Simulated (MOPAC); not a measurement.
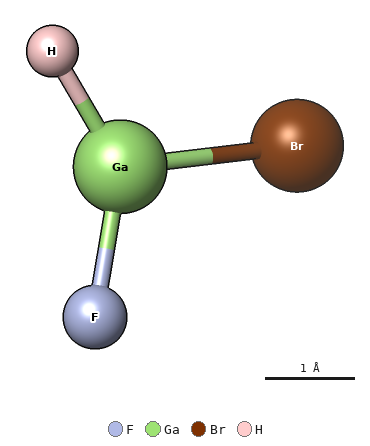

**Figure 1.** The starting structure (ball-and-stick view, seen at a tilt). Sticks mark near contacts.

# Run report: GaHBrF (charge +1), geometry relaxation (part 1 of 2)

System: GaHBrF, charge +1, multiplicity 2.
Method: PM3, unrestricted (MOPAC 23.2.5).

The geometry was optimised with PM3.

### The input (mol.mop)
```
PM3 CYCLES=300 CHARGE=1 DISP DOUBLET GNORM=0.05 UHF THREADS=1 AUX(PRECISION=6)
BrFGaH, PM3

F     -1.621216 1    -0.545245 1     0.143867 1
Ga    -0.074351 1     0.188736 1    -0.108710 1
Br     1.507282 1    -1.290782 1     0.689260 1
H      0.429868 1     1.548950 1    -0.721973 1
```

Launch command:
```bash
mopac mol.mop
```

### Log
```
MOPAC v23.2.5
PM3 CALCULATION RESULTS

 *  PM3        - The PM3 Hamiltonian to be used
 *  DOUBLET    - SPIN STATE DEFINED AS A DOUBLET
 *  UHF        - UNRESTRICTED HARTREE-FOCK CALCULATION
 *
 *
 *
 *                 CHARGE ON SYSTEM = +1
 *
 *
 *
 *  THREADS=1  - MULTI-THREADING NOT USED
 *  CYCLES=    - DO A MAXIMUM OF 300 STEPS
 *  GNORM      - EXIT WHEN GRADIENT NORM DROPS BELOW 0.050
 *  AUX        - OUTPUT AUXILIARY INFORMATION
 *  DISP       - PRINT DISPERSION AND HYDROGEN BOND ENERGIES
PM3 CYCLES=300 CHARGE=1 DISP DOUBLET GNORM=0.05 UHF THREADS=1 AUX(PRECISION=6)
 BrFGaH, PM3

   ATOM   CHEMICAL          X               Y               Z
  NUMBER   SYMBOL      (ANGSTROMS)     (ANGSTROMS)     (ANGSTROMS)

     1       F         -1.62121600  *  -0.54524500  *   0.14386700  *
     2      Ga         -0.07435100  *   0.18873600  *  -0.10871000  *
     3      Br          1.50728200  *  -1.29078200  *   0.68926000  *
     4       H          0.42986800  *   1.54895000  *  -0.72197300  *

          CARTESIAN COORDINATES

    NO.       ATOM           X           Y           Z

     1         F         -1.6212     -0.5452      0.1439
     2        Ga         -0.0744      0.1887     -0.1087
     3        Br          1.5073     -1.2908      0.6893
     4         H          0.4299      1.5490     -0.7220

           Empirical Formula: H F Ga Br  =     4 atoms

      MOLECULAR POINT GROUP   :   Cs

 DOUBLET STATE CALCULATION

          UHF CALCULATION, NO. OF ALPHA ELECTRONS =    9
                           NO. OF BETA  ELECTRONS =    8

          Geometry optimization using EF

          DIAGONAL MATRIX USED AS START HESSIAN
```

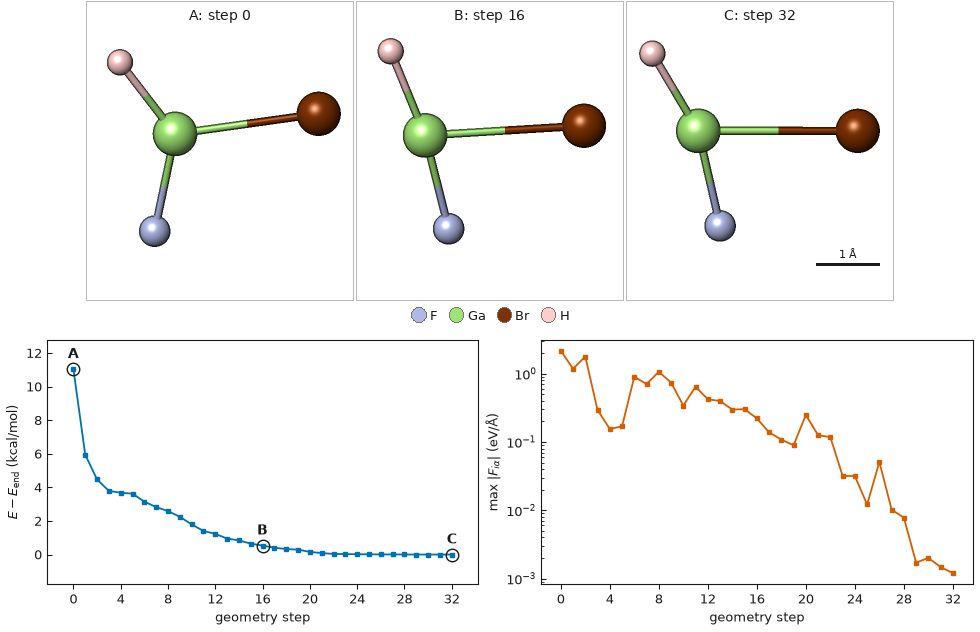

**Figure 2.** Frames of the relaxation (ball-and-stick view, seen at a tilt) above the curves, on which the letters mark them (steps are counted from 0).

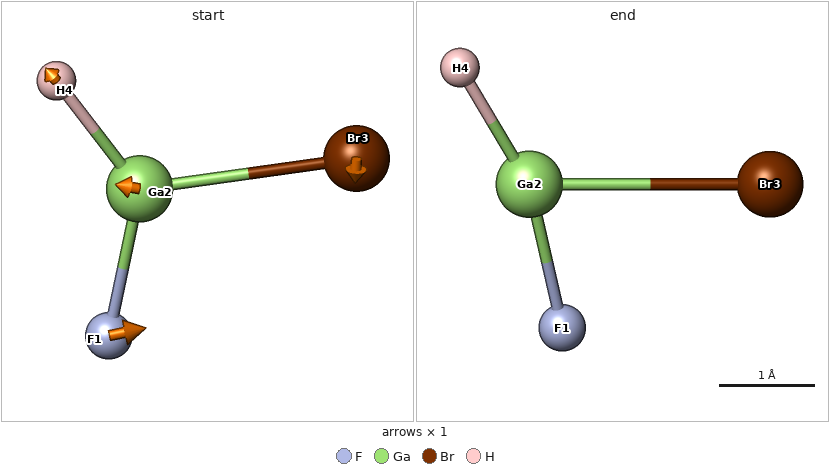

**Figure 3.** Before (left) and after (right) the relaxation, at one scale (ball-and-stick view, seen at a tilt). The orange arrows give the displacements, at true length. Over 32 geometry steps the energy falls by 11.0 kcal/mol. The largest force component goes from 2.2 to 0.0012 eV/Å. The atom that moves furthest after the best rigid fit is F1 (0.41 Å). By element the largest moves are F 0.41 Å, Br 0.30 Å, Ga 0.28 Å, H 0.20 Å. Among the contacts that change: Ga2–Br3 2.308 → 2.551 Å, Ga2–H4 1.575 → 1.579 Å. Among the angles that change: F1–Ga2–Br3 106.9° → 75.6°, F1–Ga2–H4 135.2° → 163.9°, Br3–Ga2–H4 118.0° → 120.5°. (Atoms are counted from 1 in the order of the input.)

```
 CYCLE:     1 TIME:   0.000 TIME LEFT:  2.00D  GRAD.:    74.216 HEAT:  207.4384
 CYCLE:     2 TIME:   0.008 TIME LEFT:  2.00D  GRAD.:    45.763 HEAT:  202.3483
 CYCLE:     3 TIME:   0.000 TIME LEFT:  2.00D  GRAD.:    63.328 HEAT:  200.8685
 CYCLE:     4 TIME:   0.000 TIME LEFT:  2.00D  GRAD.:    11.630 HEAT:  200.1893
 CYCLE:     5 TIME:   0.008 TIME LEFT:  2.00D  GRAD.:     6.721 HEAT:  200.0802
 CYCLE:     6 TIME:   0.000 TIME LEFT:  2.00D  GRAD.:     6.996 HEAT:  200.0242
 CYCLE:     7 TIME:   0.000 TIME LEFT:  2.00D  GRAD.:    38.308 HEAT:  199.5494
 CYCLE:     8 TIME:   0.000 TIME LEFT:  2.00D  GRAD.:    26.853 HEAT:  199.2230
 CYCLE:     9 TIME:   0.008 TIME LEFT:  2.00D  GRAD.:    45.387 HEAT:  198.9854
 CYCLE:    10 TIME:   0.000 TIME LEFT:  2.00D  GRAD.:    26.520 HEAT:  198.6465
 CYCLE:    11 TIME:   0.000 TIME LEFT:  2.00D  GRAD.:    10.741 HEAT:  198.1962
 CYCLE:    12 TIME:   0.008 TIME LEFT:  2.00D  GRAD.:    24.612 HEAT:  197.8042
 CYCLE:    13 TIME:   0.000 TIME LEFT:  2.00D  GRAD.:    14.109 HEAT:  197.6293
 CYCLE:    14 TIME:   0.000 TIME LEFT:  2.00D  GRAD.:    16.901 HEAT:  197.3512
 CYCLE:    15 TIME:   0.008 TIME LEFT:  2.00D  GRAD.:    10.831 HEAT:  197.2413
 CYCLE:    16 TIME:   0.000 TIME LEFT:  2.00D  GRAD.:    10.442 HEAT:  197.0475
 CYCLE:    17 TIME:   0.000 TIME LEFT:  2.00D  GRAD.:     7.831 HEAT:  196.9337
 CYCLE:    18 TIME:   0.000 TIME LEFT:  2.00D  GRAD.:     5.983 HEAT:  196.8044
 CYCLE:    19 TIME:   0.008 TIME LEFT:  2.00D  GRAD.:     4.159 HEAT:  196.7239
 CYCLE:    20 TIME:   0.000 TIME LEFT:  2.00D  GRAD.:     3.623 HEAT:  196.6940
 CYCLE:    21 TIME:   0.000 TIME LEFT:  2.00D  GRAD.:     9.006 HEAT:  196.5544
 CYCLE:    22 TIME:   0.000 TIME LEFT:  2.00D  GRAD.:     5.141 HEAT:  196.4882
 CYCLE:    23 TIME:   0.008 TIME LEFT:  2.00D  GRAD.:     4.187 HEAT:  196.4342
 CYCLE:    24 TIME:   0.000 TIME LEFT:  2.00D  GRAD.:     1.225 HEAT:  196.4276
 CYCLE:    25 TIME:   0.000 TIME LEFT:  2.00D  GRAD.:     1.109 HEAT:  196.4160
 CYCLE:    26 TIME:   0.000 TIME LEFT:  2.00D  GRAD.:     0.427 HEAT:  196.4120
 CYCLE:    27 TIME:   0.008 TIME LEFT:  2.00D  GRAD.:     1.731 HEAT:  196.4063
 CYCLE:    28 TIME:   0.000 TIME LEFT:  2.00D  GRAD.:     0.360 HEAT:  196.4050
 CYCLE:    29 TIME:   0.000 TIME LEFT:  2.00D  GRAD.:     0.326 HEAT:  196.4024
 CYCLE:    30 TIME:   0.008 TIME LEFT:  2.00D  GRAD.:     0.073 HEAT:  196.3978
 CYCLE:    31 TIME:   0.000 TIME LEFT:  2.00D  GRAD.:     0.066 HEAT:  196.3977
 CYCLE:    32 TIME:   0.000 TIME LEFT:  2.00D  GRAD.:     0.053 HEAT:  196.3976
 CYCLE:    33 TIME:   0.000 TIME LEFT:  2.00D  GRAD.:     0.043 HEAT:  196.3975

     GRADIENT =  0.04342 IS LESS THAN CUTOFF =  0.05000

 -------------------------------------------------------------------------------
 PM3 CYCLES=300 CHARGE=1 DISP DOUBLET GNORM=0.05 UHF THREADS=1 AUX(PRECISION=6)
 BrFGaH, PM3

     GEOMETRY OPTIMISED USING EIGENVECTOR FOLLOWING (EF).
     SCF FIELD WAS ACHIEVED

                              PM3 CALCULATION

          FINAL HEAT OF FORMATION =        196.39745 KCAL/MOL =     821.72691 KJ/MOL

          TOTAL ENERGY            =     -19809.37692 KCAL/MOL = ELECTRONIC ENERGY + CORE-CORE REPULSION
          ENERGY OF ATOMS         =      20005.77437 KCAL/MOL
                              SUM =        196.39745 KCAL/MOL
          DISPERSION ENERGY       =          0.00000 KCAL/MOL
                              SUM =        196.39745 KCAL/MOL = FINAL HEAT OF FORMATION

          TOTAL ENERGY            =       -859.01589 EV
          ELECTRONIC ENERGY       =      -1414.29273 EV
          CORE-CORE REPULSION     =        555.27684 EV
          COSMO AREA              =        103.52 SQUARE ANGSTROMS
          COSMO VOLUME            =         89.09 CUBIC ANGSTROMS

          GRADIENT NORM           =          0.04342          =       0.02171 PER ATOM
          IONIZATION POTENTIAL    =         17.367352 EV
          ALPHA SOMO LUMO (EV)    =        -17.578 -8.563
          BETA  SOMO LUMO (EV)    =        -17.367 -9.759
          NO. OF ALPHA ELECTRONS  =          9
          NO. OF BETA  ELECTRONS  =          8
          MOLECULAR WEIGHT        =        169.6453         POINT GROUP:  Cs

          MOLECULAR DIMENSIONS (Angstroms)

            Atom       Atom       Distance
            H     4   Br     3     3.61772
           Br     3    F     1     2.34902
           Ga     2   Br     3     0.00030

          SCF CALCULATIONS        =         36

          WALL-CLOCK TIME         =      0.086 SECONDS
          COMPUTATION TIME        =      0.042 SECONDS

   ATOM   CHEMICAL          X               Y               Z
  NUMBER   SYMBOL      (ANGSTROMS)     (ANGSTROMS)     (ANGSTROMS)

     1       F         -1.22820744  *  -0.82482958  *   0.29463404  *
     2      Ga         -0.14391469  *   0.41789620  *  -0.22542496  *
     3      Br          1.37636109  *  -1.39080483  *   0.73562082  *
     4       H          0.46790386  *   1.74723324  *  -0.81850076  *

                             CARTESIAN COORDINATES

   1    F       -1.228207438    -0.824829581     0.294634043
   2   Ga       -0.143914692     0.417896195    -0.225424959
   3   Br        1.376361093    -1.390804830     0.735620821
   4    H        0.467903860     1.747233239    -0.818500757

           Empirical Formula: H F Ga Br  =     4 atoms

      MOLECULAR POINT GROUP   :   Cs

          ALPHA EIGENVALUES
 -29.56384 -26.64283 -22.24142 -21.09329 -20.86472 -19.33904 -17.82866 -17.59726
 -17.57807  -8.56347  -8.12650  -7.76487  -5.77477

           BETA EIGENVALUES
 -29.03149 -26.47862 -22.34022 -20.94177 -20.84470 -19.22471 -17.39058 -17.36735
  -9.75934  -8.62178  -8.04920  -7.70605  -5.78088

              NET ATOMIC CHARGES AND DIPOLE CONTRIBUTIONS

  ATOM NO.   TYPE          CHARGE      No. of ELECS.   s-Pop       p-Pop
    1          F          -0.346969        7.3470     1.57302     5.77395
    2         Ga           1.012092        1.9879     1.27916     0.70874
    3         Br           0.163710        6.8363     1.93254     4.90375
    4          H           0.171167        0.8288     0.82883
 DIPOLE           X         Y         Z       TOTAL
 POINT-CHG.     0.632     6.464    -3.036     7.169
 HYBRID        -0.321    -0.583     0.257     0.713
 SUM            0.311     5.881    -2.779     6.512

          ATOMIC ORBITAL ELECTRON POPULATIONS

     Atom    s        px        py        pz
    1  F   1.57302   1.91171   1.92337   1.93886
    2 Ga   1.27916   0.21735   0.34645   0.14495
    3 Br   1.93254   1.13658   1.82119   1.94598
    4  H   0.82883

                    (SZ)    =    0.500000
                    (S**2)  =    0.758336

          ATOMIC ORBITAL SPIN POPULATIONS

    Atom   Total    s     px     py     pz
         Atomic
    1  F  0.0559  0.021  0.025  0.009  0.001
    2 Ga  0.0355  0.037  0.004 -0.004 -0.002
    3 Br  0.9821  0.002  0.836  0.130  0.014
    4  H -0.0736 -0.074

 *                    *
 * JOB ENDED NORMALLY *
 *                    *

 TOTAL JOB TIME:             0.09 SECONDS

 == MOPAC DONE ==
```

### Trajectory as extended XYZ (Å, eV, eV/Å), 33 frames, from step=0 to step=32
```
4
Properties=species:S:1:pos:R:3:forces:R:3 step=0 energy=8.99538
F    -1.6212   -0.5452    0.1439    0.2317  -0.0139   0.0211
Ga   -0.0744    0.1887   -0.1087   -2.1826   0.6988  -0.4646
Br    1.5073   -1.2908    0.6893    1.4686  -1.2591   0.6866
H     0.4299    1.5490   -0.7220    0.4823   0.5743  -0.2431
4
Properties=species:S:1:pos:R:3:forces:R:3 step=1 energy=8.77465
F    -1.6139   -0.5499    0.1460   -1.1839  -0.7434   0.2798
Ga   -0.1249    0.2343   -0.1326    0.1694   0.8563  -0.3947
Br    1.5498   -1.3345    0.7124    0.6356  -0.4711   0.2618
H     0.4401    1.5792   -0.7384    0.3789   0.3581  -0.1469
4
Properties=species:S:1:pos:R:3:forces:R:3 step=2 energy=8.71048
F    -1.6392   -0.5815    0.1595    1.4932   0.7096  -0.2421
Ga   -0.1426    0.2838   -0.1573   -1.7898  -1.0683   0.3940
Br    1.5773   -1.3681    0.7300   -0.0161  -0.0003  -0.0008
H     0.4519    1.6035   -0.7485    0.3127   0.3590  -0.1511
4
Properties=species:S:1:pos:R:3:forces:R:3 step=3 energy=8.68103
F    -1.6288   -0.5699    0.1528    0.1447  -0.0734   0.0498
Ga   -0.1542    0.2780   -0.1526   -0.0943   0.2943  -0.1606
Br    1.5821   -1.3702    0.7309   -0.0753   0.0528  -0.0284
H     0.4608    1.6208   -0.7663    0.0249  -0.2737   0.1393
```
